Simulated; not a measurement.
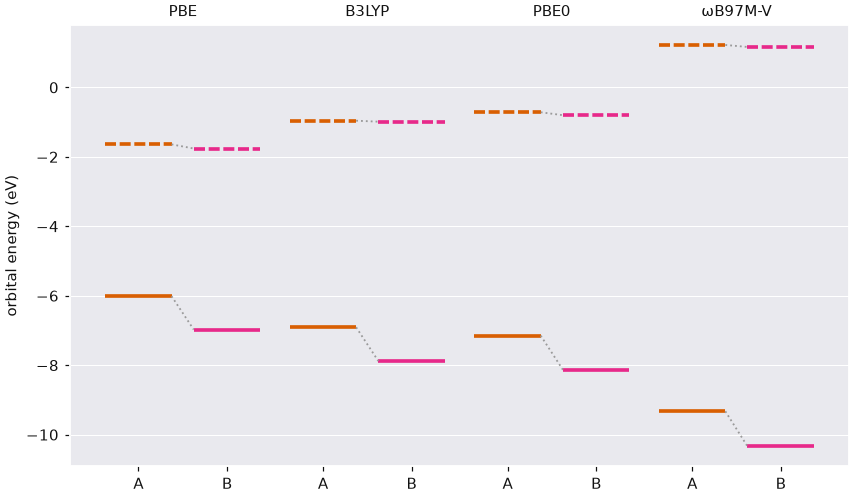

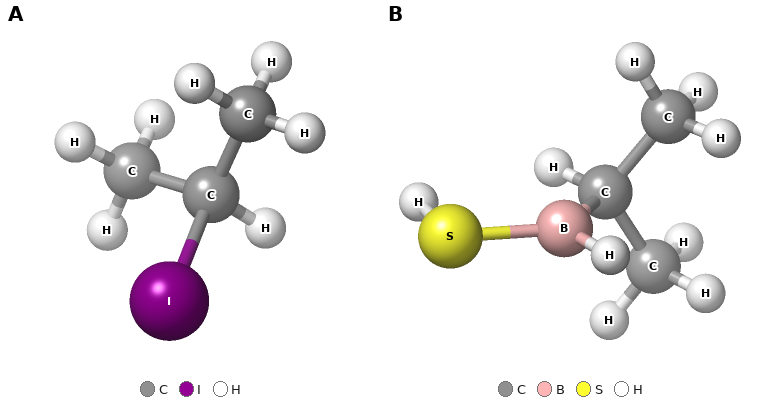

One change: A, C₃H₇I (SMILES CC(C)I), becomes B, C₃H₉BS (SMILES CC(C)BS). I on C is replaced by BH₂S (bound through B). HOMO (solid) and LUMO (dashed) computed in def2-TZVPP at PBE0-D4/def2-TZVP geometries, both minima by their frequencies, gas phase. Empty levels above zero depend strongly on the basis.

What does the change do to HOMO and LUMO?

PBE: the HOMO falls by 0.96 eV, the LUMO falls by 0.12 eV, and the separation goes from 4.37 to 5.21 eV. B3LYP: the HOMO falls by 0.97 eV, the LUMO falls by 0.03 eV, and the separation goes from 5.95 to 6.89 eV. PBE0: the HOMO falls by 0.98 eV, the LUMO falls by 0.08 eV, and the separation goes from 6.43 to 7.33 eV. ωB97M-V: the HOMO falls by 1.01 eV, the LUMO falls by 0.06 eV, and the separation goes from 10.55 to 11.50 eV.

Do the functionals agree on the effect?

They agree on the direction for both levels; the HOMO shift lies between −1.01 and −0.96 eV and the LUMO shift between −0.12 and −0.03 eV, while the separations themselves differ by up to 6.3 eV between functionals.

Note: core potentials past krypton; spin-orbit coupling is left out, and with I it can shift these values; one conformer of each flexible molecule.
